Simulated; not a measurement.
Nb$_{3}$O: geometry relaxation (part 1 of 2)

The run: geometry relaxation of Nb$_{3}$O (4 atoms in the cell). Method and program: DFT PBE, scalar-relativistic, plane waves, PAW, no spin polarisation.

The structure was made by swapping elements on the sites of another compound; it need not be a known phase. It belongs to a series of runs on one base structure; here: Cu3Au (L1_2) type (Pm-3m, No. 221).

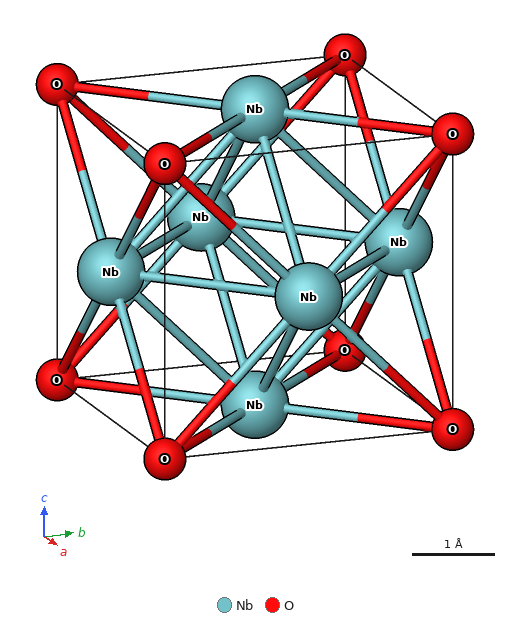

Figure 1. The structure as given in the input (ball-and-stick view of the cell of the calculation, seen slightly off an axis).

The input
```yaml
crystal:
  lattice:
    - [3.7770988602, 0.0, 0.0]
    - [0.0, 3.7770988602, 0.0]
    - [0.0, 0.0, 3.7770988602]
  atoms:
    - { symbol: Nb, position: [0.0, 0.5, 0.5] }
    - { symbol: Nb, position: [0.5, 0.0, 0.5] }
    - { symbol: Nb, position: [0.5, 0.5, 0.0] }
    - { symbol: O, position: [0.0, 0.0, 0.0] }
basis:
  ecutwfc: 420
kpoints:
  mp_grid: { grid: [4, 4, 4] }
hamiltonian:
  xc: pbe
scf:
  occupations: { method: gaussian, width: 0.1 }
  lower_state_search: "off"
output:
  forces: true
  stress: true
  eigenvalues: true
relax:
  adjacent_minimum: "off"
  f_tol: 0.04
  max_steps: 70
  cell: { stress_tol: 0.4 }
```

Hardware: 1 thread of Intel Xeon @ 2.50GHz (Skylake/Cascade Lake), 192 GiB of memory available, shared host.

Launch command:
```bash
dft run input.yaml --threads 1 --pin off --max-ram 2560MiB --backend cpu --events-out ev --progress --plain --runs-dir out
```

What the program printed
```
Engine: dft, x86_64-unknown-linux-gnu
Pseudopotentials: kind: paw
Pseudopotential: Nb, paw, valence charge 13, recommended cutoff 420 eV (normal), Nb.paw
Pseudopotential: O, paw, valence charge 6, recommended cutoff 420 eV (normal), O.paw
Functional definition: PBE
  parameter kappa = 0.804
  parameter beta = 0.06672455060314922
  exchange = pbe_x(kappa = kappa, mu = beta*pi^2/3)
  correlation = pbe_c(beta = beta)
Crystal: 4 atoms, lattice volume = 53.886 Å³
Basis set: ecut = 420 eV, 1021 PW (Γ), exchange–correlation on 54×54×54 points (8 copies of the dense FFT grid, shifted against one another)
Bands: 27, of which v1, the nominal top of the filled ones, is band 23 counted from 1 (22 counted from 0)
Symmetry: 48 space group operations
Space group: Pm-3m (ITA 221), of the structure as read, at distance tolerance 3.8e-5 Å
k-points: 10 of 64
Non-local potential: Nb, projectors of the file, l = 0: 3, l = 1: 2, l = 2: 2, l = 3: 1
Non-local potential: O, projectors of the file, l = 0: 2, l = 1: 2, l = 2: 1
PAW form: soft (Blöchl's): semilocal exchange-correlation on the pseudo side does not see the compensation charge
PAW one-centre angular grid: Nb, 590 points (default); XC on 64 Gauss nodes
PAW one-centre angular grid: O, 110 points (default); XC on 64 Gauss nodes
Initial density: superposition of atomic densities (neutral atoms: chi_scale 0, normalization atom), corrected by the library's trained network
Initial wavefunctions: pseudopotential atomic-orbital guess
Functional: x = pbe(κ = 0.804, μ = 0.2195149727645171), c = pbe(β = 0.06672455060314922)
SCF iter   1: F=—  HF=-14219.793659 eV  |F-HF|=—  |Δ(HF+E_count)|=         —  Δρ=1.17e-2  dr2=1.38e-1  ethr=1.77e-3  ⟨swp⟩=5.0  Hψ=1080  notcnv=0
preconditioner: auto → Kerker (q_TF=auto, 2.648 Å⁻¹)  [metal: Δε(μ)=0.031 eV  Ē_g=6.384 eV  σ=0.100 eV  W_gap=0.17  n_scr=18 (ndim 8)  ℏωp=23.2 eV  f_vac=0.000  D(μ)=9.27/eV (n_scr^D=170)]
SCF iter   2: F=—  HF=-14219.764466 eV  |F-HF|=—  |Δ(HF+E_count)|=   2.92e-2  Δρ=6.84e-3  dr2=5.93e-2  ethr=3.08e-4  ⟨swp⟩=1.0  Hψ=350  notcnv=0
SCF iter   3: F=—  HF=-14219.745395 eV  |F-HF|=—  |Δ(HF+E_count)|=   1.91e-2  Δρ=1.67e-3  dr2=1.68e-3  ethr=1.32e-4  ⟨swp⟩=2.2  Hψ=372  notcnv=0
SCF iter   4: F=—  HF=-14219.744975 eV  |F-HF|=—  |Δ(HF+E_count)|=   4.20e-4  Δρ=4.42e-4  dr2=1.27e-4  ethr=3.74e-6  ⟨swp⟩=2.6  Hψ=421  notcnv=0
SCF iter   5: F=—  HF=-14219.744967 eV  |F-HF|=—  |Δ(HF+E_count)|=   7.71e-6  Δρ=8.00e-5  dr2=2.95e-6  ethr=2.82e-7  ⟨swp⟩=2.3  Hψ=332  notcnv=0
SCF iter   6: F=—  HF=-14219.744912 eV  |F-HF|=—  |Δ(HF+E_count)|=   5.58e-5  Δρ=1.32e-5  dr2=5.94e-8  ethr=2.22e-10  ⟨swp⟩=4.1  Hψ=1185  notcnv=0
SCF iter   7: F=-14219.744912 eV  HF=-14219.744912 eV  |F-HF|=1.07e-10  |Δ(HF+E_count)|=   9.26e-9  Δρ=1.96e-6  dr2=1.52e-9  ethr=1.32e-10  ⟨swp⟩=2.0  Hψ=840  notcnv=0
SCF 1 converged in 7 iterations: F = -14219.744912 eV  dr2 = 1.52e-9
  greatest PAW one-centre occupation: 0.998 electrons in one spin orbital (limit 2), on the Nb atom at site 2 (counted from 0), in its partial waves of l = 0
relax step   1: F+E_penalty+E_count = -14219.74491151 eV  Δ(F+E_penalty+E_count) = +0.000e0 eV  max|allowed force component| = 2.587e-29 eV/Å  Δτ_max = 0.0000 Å  P = +30.442 GPa  Ω = 53.886 Å³  (7 SCF iters, dr2 threshold 1.00e-7 eV, accepted)
Crystal: 4 atoms, lattice volume = 62.157 Å³
Basis set: ecut = 420 eV, 1213 PW (Γ), exchange–correlation on 54×54×54 points (8 copies of the dense FFT grid, shifted against one another)
Initial density: handed on by an earlier stage of this run
Initial wavefunctions: those handed on with the density
SCF iter   1: F=—  HF=-14220.670887 eV  |F-HF|=—  |Δ(HF+E_count)|=         —  Δρ=3.53e-2  dr2=1.49e0  ethr=3.10e-3  ⟨swp⟩=6.6  Hψ=1022  notcnv=0
preconditioner: auto → Resta (q_TF=auto, 2.585 Å⁻¹)  ε∞=14.6  [insulator: Δε(μ)=0.111 eV  Ē_g=5.843 eV  σ=0.100 eV  W_gap=0.57  n_scr=18 (ndim 8)  ℏωp=21.6 eV  f_vac=0.000  D(μ)=5.94/eV (n_scr^D=80)  ε∞_Penn≈14.6]
SCF iter   2: F=—  HF=-14220.493621 eV  |F-HF|=—  |Δ(HF+E_count)|=   1.77e-1  Δρ=1.30e-2  dr2=2.94e-1  ethr=3.10e-3  ⟨swp⟩=1.5  Hψ=358  notcnv=0
preconditioner: auto → Kerker (q_TF=auto, 2.585 Å⁻¹)  [metal: Δε(μ)=0.025 eV  Ē_g=5.738 eV  σ=0.100 eV  W_gap=0.14  n_scr=18 (ndim 8)  ℏωp=21.6 eV  f_vac=0.000  D(μ)=10.14/eV (n_scr^D=170)]
SCF iter   3: F=—  HF=-14220.445067 eV  |F-HF|=—  |Δ(HF+E_count)|=   4.86e-2  Δρ=4.09e-3  dr2=8.00e-3  ethr=6.53e-4  ⟨swp⟩=1.9  Hψ=337  notcnv=0
SCF iter   4: F=—  HF=-14220.442856 eV  |F-HF|=—  |Δ(HF+E_count)|=   2.21e-3  Δρ=1.14e-3  dr2=1.85e-3  ethr=1.78e-5  ⟨swp⟩=2.0  Hψ=407  notcnv=0
SCF iter   5: F=—  HF=-14220.442616 eV  |F-HF|=—  |Δ(HF+E_count)|=   2.40e-4  Δρ=2.58e-4  dr2=2.55e-5  ethr=4.10e-6  ⟨swp⟩=1.9  Hψ=329  notcnv=0
SCF iter   6: F=—  HF=-14220.442562 eV  |F-HF|=—  |Δ(HF+E_count)|=   5.38e-5  Δρ=4.50e-5  dr2=1.97e-6  ethr=5.67e-8  ⟨swp⟩=2.0  Hψ=358  notcnv=0
SCF iter   7: F=-14220.442562 eV  HF=-14220.442562 eV  |F-HF|=6.35e-9  |Δ(HF+E_count)|=   7.94e-8  Δρ=6.37e-6  dr2=2.83e-8  ethr=8.89e-10  ⟨swp⟩=4.8  Hψ=982  notcnv=0
SCF 2 converged in 7 iterations: F = -14220.442562 eV  dr2 = 2.83e-8
relax step   2: F+E_penalty+E_count = -14220.44256174 eV  Δ(F+E_penalty+E_count) = -6.977e-1 eV  max|allowed force component| = 5.239e-30 eV/Å  Δτ_max = 0.0000 Å  P = +0.554 GPa  Ω = 62.157 Å³  energy of the carried Pulay correction = -1.187e-2 eV  (7 SCF iters, dr2 threshold 4.00e-7 eV, accepted)
Crystal: 4 atoms, lattice volume = 62.334 Å³
iter 1 solved again at ethr=1.65e-6 eV; its pass at ethr=3.10e-3 eV (dr2=7.44e-4 eV) is discarded
SCF iter   1: F=—  HF=-14220.442867 eV  |F-HF|=—  |Δ(HF+E_count)|=         —  Δρ=7.82e-4  dr2=7.41e-4  ethr=1.65e-6  ⟨swp⟩=1.0  Hψ=1069  notcnv=0
preconditioner: auto → Kerker (q_TF=auto, 2.584 Å⁻¹)  [metal: Δε(μ)=0.029 eV  Ē_g=5.637 eV  σ=0.100 eV  W_gap=0.17  n_scr=18 (ndim 8)  ℏωp=21.6 eV  f_vac=0.000  D(μ)=10.08/eV (n_scr^D=170)]
SCF iter   2: F=—  HF=-14220.442789 eV  |F-HF|=—  |Δ(HF+E_count)|=   7.81e-5  Δρ=3.12e-4  dr2=1.60e-4  ethr=1.65e-6  ⟨swp⟩=1.1  Hψ=271  notcnv=0
SCF iter   3: F=—  HF=-14220.442700 eV  |F-HF|=—  |Δ(HF+E_count)|=   8.86e-5  Δρ=7.82e-5  dr2=6.62e-6  ethr=3.57e-7  ⟨swp⟩=1.4  Hψ=277  notcnv=0
iter 4 did not close the SCF: its close was put off for the readings that it lacked (scf_convergence_deferred on its scf_iter line)
SCF iter   4: F=-14220.442699 eV  HF=-14220.442699 eV  |F-HF|=1.50e-8  |Δ(HF+E_count)|=   1.67e-6  Δρ=1.71e-5  dr2=1.24e-7  ethr=1.47e-8  ⟨swp⟩=2.0  Hψ=351  notcnv=0
iter 5 did not close the SCF: its close was put off for the readings that it lacked (scf_convergence_deferred on its scf_iter line)
SCF iter   5: F=-14220.442699 eV  HF=-14220.442699 eV  |F-HF|=2.82e-10  |Δ(HF+E_count)|=   2.43e-8  Δρ=2.07e-6  dr2=1.82e-9  ethr=2.76e-10  ⟨swp⟩=2.0  Hψ=339  notcnv=0
SCF iter   6: F=-14220.442699 eV  HF=-14220.442699 eV  |F-HF|=0.00e0  |Δ(HF+E_count)|=  9.04e-10  Δρ=4.24e-7  dr2=9.85e-11  ethr=4.04e-12  ⟨swp⟩=1.0  Hψ=672  notcnv=0
SCF 3 converged in 6 iterations: F = -14220.442699 eV  dr2 = 9.85e-11
relax step   3: F+E_penalty+E_count = -14220.44269853 eV  Δ(F+E_penalty+E_count) = -1.368e-4 eV  max|allowed force component| = 7.034e-30 eV/Å  Δτ_max = 0.0000 Å  P = +0.120 GPa  Ω = 62.334 Å³  energy of the carried Pulay correction = -1.210e-2 eV  (6 SCF iters, dr2 threshold 4.00e-7 eV, accepted)
Initial wavefunctions: pseudopotential atomic-orbital guess (no wavefunctions were taken with the density)
iter 1 solved again at ethr=4.45e-7 eV; its pass at ethr=3.10e-3 eV (dr2=2.00e-4 eV) is discarded
SCF iter   1: F=—  HF=-14220.468105 eV  |F-HF|=—  |Δ(HF+E_count)|=         —  Δρ=1.17e-3  dr2=2.05e-4  ethr=4.45e-7  ⟨swp⟩=2.6  Hψ=1711  notcnv=0
preconditioner: auto → Kerker (q_TF=auto, 2.584 Å⁻¹)  [metal: Δε(μ)=0.027 eV  Ē_g=5.634 eV  σ=0.100 eV  W_gap=0.15  n_scr=18 (ndim 8)  ℏωp=21.6 eV  f_vac=0.000  D(μ)=9.99/eV (n_scr^D=170)]
SCF iter   2: F=—  HF=-14220.468186 eV  |F-HF|=—  |Δ(HF+E_count)|=   8.09e-5  Δρ=5.31e-4  dr2=2.42e-5  ethr=4.45e-7  ⟨swp⟩=2.0  Hψ=329  notcnv=0
SCF iter   3: F=—  HF=-14220.468171 eV  |F-HF|=—  |Δ(HF+E_count)|=   1.55e-5  Δρ=1.04e-4  dr2=1.90e-6  ethr=5.37e-8  ⟨swp⟩=2.0  Hψ=347  notcnv=0
SCF iter   4: F=—  HF=-14220.468172 eV  |F-HF|=—  |Δ(HF+E_count)|=   1.14e-6  Δρ=5.64e-6  dr2=5.78e-9  ethr=4.23e-9  ⟨swp⟩=2.0  Hψ=322  notcnv=0
iter 5 did not close the SCF: its close was put off for the readings that it lacked (scf_convergence_deferred on its scf_iter line)
SCF iter   5: F=-14220.468172 eV  HF=-14220.468172 eV  |F-HF|=2.36e-11  |Δ(HF+E_count)|=   6.58e-9  Δρ=1.19e-6  dr2=6.48e-10  ethr=1.28e-11  ⟨swp⟩=2.1  Hψ=371  notcnv=0
SCF iter   6: F=-14220.468172 eV  HF=-14220.468172 eV  |F-HF|=1.27e-11  |Δ(HF+E_count)|=  2.11e-10  Δρ=1.64e-7  dr2=1.70e-11  ethr=1.44e-12  ⟨swp⟩=2.0  Hψ=863  notcnv=0
SCF 4 converged in 6 iterations: F = -14220.468172 eV  dr2 = 1.70e-11
relax step   4: F+E_penalty+E_count = -14220.46817167 eV  Δ(F+E_penalty+E_count) = -2.547e-2 eV  max|allowed force component| = 4.996e-30 eV/Å  Δτ_max = 0.0000 Å  P = +0.679 GPa  Ω = 62.334 Å³  stress off target by 6.79e-1 GPa  SCF on the basis re-selected at this cell (its energy is not comparable with the rows above)  (6 SCF iters)
basis re-selected at this cell: Δ(F+E_penalty+E_count) = -2.547e-2 eV, ΔP = +0.559 GPa vs the last step (what re-selecting the basis moved, of the pressure what is left beyond the Pulay correction that the steps carried, after the strain that the cell walked since its last selection, with what the two solves' SCF thresholds leave and, on support functions, any second-order correction that the steps lacked; it is no measure of the basis error at this ecutwfc). This SCF's stress stands 6.79e-1 GPa from its target on what of the cell is left free (relax.cell.stress_tol is 4.00e-1 GPa) and its largest allowed force component is 5.00e-30 eV/Å (relax.f_tol is 4.00e-2 eV/Å): not within both, so this SCF does not close the relaxation
Crystal: 4 atoms, lattice volume = 62.613 Å³
Basis set: ecut = 420 eV, 1237 PW (Γ), exchange–correlation on 54×54×54 points (8 copies of the dense FFT grid, shifted against one another)
iter 1 solved again at ethr=4.20e-6 eV; its pass at ethr=3.10e-3 eV (dr2=1.89e-3 eV) is discarded
SCF iter   1: F=—  HF=-14220.468735 eV  |F-HF|=—  |Δ(HF+E_count)|=         —  Δρ=1.25e-3  dr2=1.89e-3  ethr=4.20e-6  ⟨swp⟩=1.0  Hψ=1066  notcnv=0
preconditioner: auto → Kerker (q_TF=auto, 2.582 Å⁻¹)  [metal: Δε(μ)=0.028 eV  Ē_g=5.618 eV  σ=0.100 eV  W_gap=0.16  n_scr=18 (ndim 8)  ℏωp=21.5 eV  f_vac=0.000  D(μ)=10.12/eV (n_scr^D=170)]
SCF iter   2: F=—  HF=-14220.468536 eV  |F-HF|=—  |Δ(HF+E_count)|=   2.00e-4  Δρ=4.90e-4  dr2=3.99e-4  ethr=4.20e-6  ⟨swp⟩=1.1  Hψ=271  notcnv=0
SCF iter   3: F=—  HF=-14220.468416 eV  |F-HF|=—  |Δ(HF+E_count)|=   1.20e-4  Δρ=1.25e-4  dr2=1.72e-5  ethr=8.86e-7  ⟨swp⟩=1.4  Hψ=276  notcnv=0
iter 4 did not close the SCF: its close was put off for the readings that it lacked (scf_convergence_deferred on its scf_iter line)
SCF iter   4: F=-14220.468411 eV  HF=-14220.468411 eV  |F-HF|=4.37e-8  |Δ(HF+E_count)|=   4.35e-6  Δρ=2.74e-5  dr2=3.11e-7  ethr=3.82e-8  ⟨swp⟩=2.0  Hψ=351  notcnv=0
iter 5 did not close the SCF: its close was put off for the readings that it lacked (scf_convergence_deferred on its scf_iter line)
SCF iter   5: F=-14220.468411 eV  HF=-14220.468411 eV  |F-HF|=9.46e-10  |Δ(HF+E_count)|=   6.51e-8  Δρ=3.27e-6  dr2=4.48e-9  ethr=6.91e-10  ⟨swp⟩=2.0  Hψ=339  notcnv=0
SCF iter   6: F=-14220.468411 eV  HF=-14220.468411 eV  |F-HF|=1.09e-11  |Δ(HF+E_count)|=   2.04e-9  Δρ=6.95e-7  dr2=2.60e-10  ethr=9.96e-12  ⟨swp⟩=1.0  Hψ=673  notcnv=0
SCF 5 converged in 6 iterations: F = -14220.468411 eV  dr2 = 2.60e-10
  greatest PAW one-centre occupation: 0.998 electrons in one spin orbital (limit 2), on the Nb atom at site 1 (counted from 0), in its partial waves of l = 0
relax step   5: F+E_penalty+E_count = -14220.46841146 eV  Δ(F+E_penalty+E_count) = -2.398e-4 eV  max|allowed force component| = 3.287e-30 eV/Å  Δτ_max = 0.0000 Å  P = +0.031 GPa  Ω = 62.613 Å³  energy of the carried Pulay correction = -3.754e-4 eV  (6 SCF iters, dr2 threshold 4.00e-7 eV, accepted)
iter 1 solved again at ethr=2.04e-9 eV; its pass at ethr=3.10e-3 eV (dr2=9.17e-7 eV) is discarded
SCF iter   1: F=—  HF=-14220.468499 eV  |F-HF|=—  |Δ(HF+E_count)|=         —  Δρ=4.28e-5  dr2=2.47e-8  ethr=2.04e-9  ⟨swp⟩=3.9  Hψ=1987  notcnv=0
preconditioner: auto → Kerker (q_TF=auto, 2.582 Å⁻¹)  [metal: Δε(μ)=0.025 eV  Ē_g=5.612 eV  σ=0.100 eV  W_gap=0.14  n_scr=18 (ndim 8)  ℏωp=21.5 eV  f_vac=0.000  D(μ)=9.95/eV (n_scr^D=170)]
SCF iter   2: F=—  HF=-14220.468444 eV  |F-HF|=—  |Δ(HF+E_count)|=   5.45e-5  Δρ=2.18e-5  dr2=6.70e-9  ethr=5.50e-11  ⟨swp⟩=2.0  Hψ=464  notcnv=0
iter 3 did not close the SCF: its close was put off for the readings that it lacked (scf_convergence_deferred on its scf_iter line)
SCF iter   3: F=-14220.468445 eV  HF=-14220.468445 eV  |F-HF|=3.32e-9  |Δ(HF+E_count)|=   9.41e-7  Δρ=1.44e-6  dr2=2.02e-10  ethr=1.49e-11  ⟨swp⟩=1.0  Hψ=270  notcnv=0
iter 4 did not close the SCF: its close was put off for the readings that it lacked (scf_convergence_deferred on its scf_iter line)
SCF iter   4: F=-14220.468445 eV  HF=-14220.468445 eV  |F-HF|=1.82e-12  |Δ(HF+E_count)|=   3.44e-9  Δρ=2.05e-7  dr2=1.63e-11  ethr=1.00e-12  ⟨swp⟩=1.5  Hψ=285  notcnv=0
iter 5 did not close the SCF: its close was put off for the readings that it lacked (scf_convergence_deferred on its scf_iter line)
SCF iter   5: F=-14220.468445 eV  HF=-14220.468445 eV  |F-HF|=3.64e-12  |Δ(HF+E_count)|=  1.82e-12  Δρ=5.69e-8  dr2=1.74e-12  ethr=1.00e-12  ⟨swp⟩=1.0  Hψ=270  notcnv=0
iter 6 did not close the SCF: its close was put off for the readings that it lacked (scf_convergence_deferred on its scf_iter line)
SCF iter   6: F=-14220.468445 eV  HF=-14220.468445 eV  |F-HF|=3.64e-12  |Δ(HF+E_count)|=  7.28e-12  Δρ=1.47e-8  dr2=7.35e-14  ethr=1.00e-12  ⟨swp⟩=1.0  Hψ=270  notcnv=0
SCF iter   7: F=-14220.468445 eV  HF=-14220.468445 eV  |F-HF|=3.64e-12  |Δ(HF+E_count)|=  7.28e-12  Δρ=5.13e-9  dr2=6.70e-15  ethr=1.00e-12  ⟨swp⟩=1.0  Hψ=580  notcnv=0
SCF 6 converged in 7 iterations: F = -14220.468445 eV  dr2 = 6.70e-15
  greatest PAW one-centre occupation: 0.998 electrons in one spin orbital (limit 2), on the Nb atom at site 0 (counted from 0), in its partial waves of l = 0
relax step   6: F+E_penalty+E_count = -14220.46844525 eV  Δ(F+E_penalty+E_count) = -3.379e-5 eV  max|allowed force component| = 3.681e-30 eV/Å  Δτ_max = 0.0000 Å  P = +0.033 GPa  Ω = 62.613 Å³  stress off target by 3.30e-2 GPa  SCF on the basis re-selected at this cell (its energy is not comparable with the rows above)  (7 SCF iters)
```

Timing: the PBE cell relaxation behind this (4 atoms in its input) took 10 s of wall time on one thread of Intel Xeon Platinum 8259CL (Skylake/Cascade Lake). The machine was shared, so the time is rough. The program was a development build.
